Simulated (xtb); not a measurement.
## Property calculation of C2H7NSi (charge +1)

The run: property calculation of C2H7NSi, charge +1, multiplicity 2. Method and program: GFN1-xTB (xtb 6.7.1).

The geometry was optimised with GFN2-xTB.

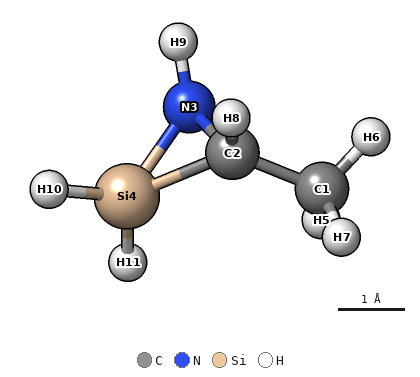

The structure as given in the input (ball-and-stick view, seen at a tilt; atoms are numbered from 1 in the order of the input). Bond lengths as drawn: C–C 1.51 Å, C–H 1.09 Å, C–N 1.48 Å, C–Si 1.87 Å, H–N 1.01 Å, H–Si 1.45 Å and N–Si 1.72 Å.

### Input file (coord)
```
$coord angs
    -0.7832200     1.2492000    -0.2196400  C
     0.2437100     0.3037500     0.3519600  C
    -0.2909400    -1.0320300     0.7111500  N
     0.8995300    -1.2171400    -0.5198500  Si
    -1.4177600     0.7231100    -0.9273700  H
    -1.4147200     1.6587000     0.5695300  H
    -0.2925200     2.0761700    -0.7298500  H
     0.8695300     0.7753200     1.1075800  H
    -0.3118600    -1.3114500     1.6790900  H
     2.2661600    -1.6250500    -0.2407800  H
     0.2975000    -1.6575600    -1.7612200  H
$end
```

### File detailed.inp
```
$chrg 1
$spin 1
$end
```

Machine: 1 thread of Intel Xeon @ 2.50GHz (Skylake/Cascade Lake), 128 GiB of memory available, shared host.

Launched with:
```bash
xtb coord -I detailed.inp --gfn1 --vfukui | tee xtb.out
```

### The program's output
```
* xtb version 6.7.1
   ID    Z sym.   atoms
    1    6 C      1, 2
    2    7 N      3
    3   14 Si     4
    4    1 H      5-11

           -------------------------------------------------
          |                Calculation Setup                |
           -------------------------------------------------

          program call               : xtb coord -I detailed.inp --gfn1 --vfukui
          coordinate file            : coord
          omp threads                :                     1

########################################################################
[WARNING] Please study the warnings concerning your input carefully
-1- prog_main_parseArguments: The use of '--gfn1' is discouraged, please use '--gfn 1' next time
########################################################################

           -------------------------------------------------
          |                 G F N 1 - x T B                 |
           -------------------------------------------------

      * Hamiltonian:
        H0-scaling (s, p, d)           1.850000    2.250000    2.000000
        zeta-weighting                 0.000000
      * Dispersion:
        s8                             2.400000
        a1                             0.630000
        a2                             5.000000
        s9                             0.000000
      * Repulsion:
        kExp                           1.500000
        rExp                           1.000000
      * Coulomb:
        alpha                          2.000000
        third order                    atomic
        anisotropic                    false
      * Halogen bond correction:
        rad-scale                      1.300000
        damping                        0.440000

          ...................................................
          :                      SETUP                      :
          :.................................................:
          :  # basis functions                  36          :
          :  # atomic orbitals                  35          :
          :  # shells                           23          :
          :  # electrons                        23          :
          :  # halogen bonds                     0          :
          :  max. iterations                   250          :
          :  Hamiltonian                  GFN1-xTB          :
          :  restarted?                      false          :
          :  GBSA solvation                  false          :
          :  PC potential                    false          :
          :  electronic temp.          300.0000000     K    :
          :  accuracy                    1.0000000          :
          :  -> integral cutoff          0.2500000E+02      :
          :  -> integral neglect         0.1000000E-07      :
          :  -> SCF convergence          0.1000000E-05 Eh   :
          :  -> wf. convergence          0.2000000E-04 e    :
          :  Broyden damping             0.4000000          :
          :  net charge                          1          :
          :  unpaired electrons                  1          :
          ...................................................

 iter      E             dE          RMSdq      gap      omega  full diag
   1    -12.6546306 -0.126546E+02  0.717E+00    4.93       0.0  T
   2    -12.6861186 -0.314880E-01  0.421E+00    4.88       1.0  T
   3    -12.6820079  0.411063E-02  0.907E-01    4.70       1.0  T
   4    -12.6868236 -0.481571E-02  0.385E-01    4.87       1.0  T
   5    -12.6880758 -0.125220E-02  0.761E-02    4.80       1.0  T
   6    -12.6880828 -0.698321E-05  0.233E-02    4.81       1.3  T
   7    -12.6880858 -0.297237E-05  0.863E-03    4.80       3.5  T
   8    -12.6880861 -0.317820E-06  0.388E-03    4.81       7.8  T
   9    -12.6880864 -0.253619E-06  0.389E-04    4.81      77.5  T
  10    -12.6880864 -0.180849E-08  0.144E-04    4.81     209.4  T
  11    -12.6880864 -0.345045E-09  0.302E-05    4.81     997.3  T

   *** convergence criteria satisfied after 11 iterations ***

         #    Occupation            Energy/Eh            Energy/eV
      -------------------------------------------------------------
         1        2.0000           -0.9689003             -26.3651
       ...           ...                  ...                  ...
         6        2.0000           -0.7225522             -19.6616
         7        2.0000           -0.7148512             -19.4521
         8        2.0000           -0.7025935             -19.1185
         9        2.0000           -0.6762427             -18.4015
        10        2.0000           -0.6668564             -18.1461
        11        2.0000           -0.6462886             -17.5864
        12        1.0000           -0.6076399             -16.5347 (HOMO)
        13                         -0.4309714             -11.7273 (LUMO)
        14                         -0.4002389             -10.8911
        15                         -0.3809186             -10.3653
        16                         -0.3421215              -9.3096
        17                         -0.3010213              -8.1912
       ...                                ...                  ...
        35                          1.2768399              34.7446
      -------------------------------------------------------------
                  HL-Gap            0.1766685 Eh            4.8074 eV
             Fermi-level           -0.5731349 Eh          -15.5958 eV

 SCC (total)                   0 d,  0 h,  0 min,  0.013 sec
 SCC setup                      ...        0 min,  0.000 sec (  1.066%)
 Dispersion                     ...        0 min,  0.000 sec (  0.450%)
 classical contributions        ...        0 min,  0.000 sec (  0.217%)
 integral evaluation            ...        0 min,  0.003 sec ( 23.348%)
 iterations                     ...        0 min,  0.004 sec ( 29.536%)
 molecular gradient             ...        0 min,  0.005 sec ( 43.247%)
 printout                       ...        0 min,  0.000 sec (  2.003%)

         :::::::::::::::::::::::::::::::::::::::::::::::::::::
         ::                     SUMMARY                     ::
         :::::::::::::::::::::::::::::::::::::::::::::::::::::
         :: total energy             -12.534253119686 Eh    ::
         :: gradient norm              0.063296448231 Eh/a0 ::
         :: HOMO-LUMO gap              4.807393226510 eV    ::
         ::.................................................::
         :: SCC energy               -12.688086373372 Eh    ::
         :: -> electrostatic           0.104417279219 Eh    ::
         :: repulsion energy           0.157162587351 Eh    ::
         :: dispersion energy         -0.003329333664 Eh    ::
         :: halogen bond corr.         0.000000000000 Eh    ::
         :: add. restraining           0.000000000000 Eh    ::
         :: total charge               1.000000000000 e     ::
         :::::::::::::::::::::::::::::::::::::::::::::::::::::

Fukui index Calculation

Run single point for reduced species

 iter      E             dE          RMSdq      gap      omega  full diag
   1    -13.1541457 -0.131541E+02  0.145E+00    4.81       0.0  T
   2    -13.1797726 -0.256269E-01  0.990E-01    4.42       1.0  T
   3    -13.1809550 -0.118241E-02  0.701E-01    4.52       1.0  T
   4    -13.1803222  0.632787E-03  0.410E-01    4.36       1.0  T
   5    -13.1812485 -0.926247E-03  0.767E-02    4.45       1.0  T
   6    -13.1812723 -0.238549E-04  0.177E-02    4.47       1.7  T
   7    -13.1812733 -0.989186E-06  0.294E-03    4.47      10.3  T
   8    -13.1812734 -0.297653E-07  0.518E-04    4.47      58.3  T
   9    -13.1812734 -0.326321E-08  0.111E-04    4.47     272.7  T
  10    -13.1812734 -0.859330E-10  0.278E-05    4.47    1083.9  T
     SCC iter.                  ...        0 min,  0.003 sec
     gradient                   ...        0 min,  0.007 sec

Run single point for oxidized species

 iter      E             dE          RMSdq      gap      omega  full diag
   1    -11.9346498 -0.119346E+02  0.145E+00    1.05       0.0  T
   2    -11.9601015 -0.254517E-01  0.919E-01    0.70       1.0  T
   3    -11.9629251 -0.282362E-02  0.663E-01    0.63       1.0  T
   4    -11.9632657 -0.340549E-03  0.532E-01    0.55       1.0  T
   5    -11.9644252 -0.115957E-02  0.179E-01    0.50       1.0  T
   6    -11.9645225 -0.972708E-04  0.389E-02    0.51       1.0  T
   7    -11.9645249 -0.240326E-05  0.155E-02    0.52       1.9  T
   8    -11.9645310 -0.609091E-05  0.326E-03    0.52       9.2  T
   9    -11.9645311 -0.134679E-06  0.485E-04    0.52      62.2  T
  10    -11.9645311 -0.185546E-08  0.176E-04    0.52     171.8  T
  11    -11.9645311 -0.268290E-09  0.653E-05    0.52     461.8  T
     SCC iter.                  ...        0 min,  0.004 sec
     gradient                   ...        0 min,  0.006 sec

Fukui functions:
     #        f(+)     f(-)     f(0)
     1C       0.011    0.026    0.018
     2C       0.105    0.117    0.111
     3N       0.129    0.115    0.122
     4Si      0.271    0.178    0.224
     5H       0.046    0.059    0.053
     6H       0.086    0.121    0.104
     7H       0.061    0.072    0.067
     8H       0.068    0.076    0.072
     9H       0.068    0.069    0.069
    10H       0.079    0.089    0.084
    11H       0.075    0.077    0.076
           -------------------------------------------------
          |                Property Printout                |
           -------------------------------------------------

    * Orbital Energies and Occupations

         #    Occupation            Energy/Eh            Energy/eV
      -------------------------------------------------------------
         1        2.0000           -0.9689003             -26.3651
         2        2.0000           -0.8493773             -23.1127
         3        2.0000           -0.8313595             -22.6224
         4        2.0000           -0.7982140             -21.7205
         5        2.0000           -0.7680421             -20.8995
         6        2.0000           -0.7225522             -19.6616
         7        2.0000           -0.7148512             -19.4521
         8        2.0000           -0.7025935             -19.1185
         9        2.0000           -0.6762427             -18.4015
        10        2.0000           -0.6668564             -18.1461
        11        2.0000           -0.6462886             -17.5864
        12        1.0000           -0.6076399             -16.5347 (HOMO)
        13                         -0.4309714             -11.7273 (LUMO)
        14                         -0.4002389             -10.8911
        15                         -0.3809186             -10.3653
        16                         -0.3421215              -9.3096
        17                         -0.3010213              -8.1912
        18                         -0.2876063              -7.8262
        19                         -0.2688182              -7.3149
        20                         -0.2599518              -7.0736
        21                         -0.2444978              -6.6531
        22                         -0.2362187              -6.4278
        23                         -0.2240074              -6.0956
       ...                                ...                  ...
        35                          1.2768399              34.7446
      -------------------------------------------------------------
                  HL-Gap            0.1766685 Eh            4.8074 eV
             Fermi-level           -0.5731349 Eh          -15.5958 eV

  Mulliken/CM5 charges         n(s)   n(p)   n(d)
     1C    -0.07262 -0.21385   1.022  3.051  0.000
     2C     0.12964  0.15515   1.073  2.798  0.000
     3N    -0.30425 -0.60515   1.492  3.812  0.000
     4Si    0.55321  0.36649   1.325  1.442  0.680
     5H     0.07752  0.13411   0.922  0.000  0.000
     6H     0.11085  0.16387   0.889  0.000  0.000
     7H     0.08190  0.13436   0.918  0.000  0.000
     8H     0.08244  0.14912   0.918  0.000  0.000
     9H     0.27924  0.47372   0.721  0.000  0.000
    10H     0.02913  0.11802   0.971  0.000  0.000
    11H     0.03293  0.12417   0.967  0.000  0.000

Wiberg/Mayer (AO) data.
largest (>0.10) Wiberg bond orders for each atom

 ---------------------------------------------------------------------------
     #   Z sym  total        # sym  WBO       # sym  WBO       # sym  WBO
 ---------------------------------------------------------------------------
     1   6 C    3.975 --     2 C    1.018     7 H    0.973     5 H    0.970
                             6 H    0.918
     2   6 C    3.809 --     3 N    1.067     1 C    1.018     8 H    0.943
                             4 Si   0.709
     3   7 N    3.278 --     4 Si   1.198     2 C    1.067     9 H    0.875
     4  14 Si   3.846 --     3 N    1.198    11 H    0.902    10 H    0.899
                             2 C    0.709
     5   1 H    0.995 --     1 C    0.970
     6   1 H    0.989 --     1 C    0.918
     7   1 H    0.995 --     1 C    0.973
     8   1 H    0.995 --     2 C    0.943
     9   1 H    0.924 --     3 N    0.875
    10   1 H    0.993 --     4 Si   0.899
    11   1 H    0.993 --     4 Si   0.902
 ---------------------------------------------------------------------------

Topologies differ in total number of bonds
Writing topology from bond orders to xtbtopo.mol

 dipole moment from electron density (au)
     X       Y       Z
   1.0936  -0.7447   0.2741  total (Debye):    3.434

           -------------------------------------------------
          | TOTAL ENERGY              -12.534253119686 Eh   |
          | GRADIENT NORM               0.063296448231 Eh/α |
          | HOMO-LUMO GAP               4.807393226510 eV   |
           -------------------------------------------------

------------------------------------------------------------------------
------------------------------------------------------------------------
 total:
 *  cpu-time:     0 d,  0 h,  0 min,  0.047 sec
 * ratio c/w:     1.000 speedup
 SCF:
 *  cpu-time:     0 d,  0 h,  0 min,  0.013 sec
 * ratio c/w:     1.000 speedup
```

### Standard error
```
normal termination of xtb
```

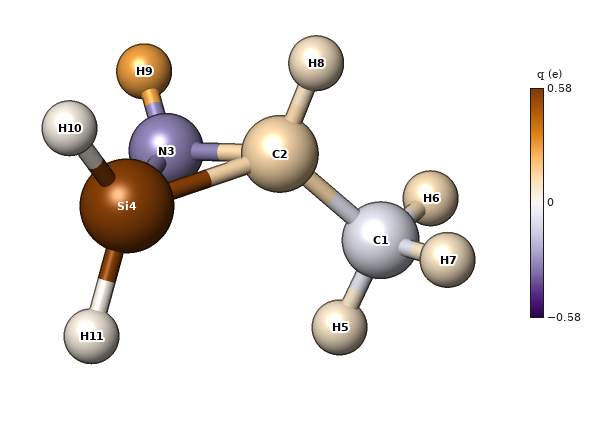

Mulliken charges, as the colour of each atom (ball-and-stick view, seen at a tilt; atoms are numbered from 1 in the order of the input). By element: C −0.07 to +0.13, N −0.30, Si +0.55 and H +0.03 to +0.28 e.

### Summary

| quantity | value |
| --- | --- |
| outcome | converged |
| electrons treated | 23 |
| total energy | −12.534253 hartree |
| dispersion energy | −0.003329 hartree |
| basis functions | 36 |
| peak memory | 0.078 GiB |
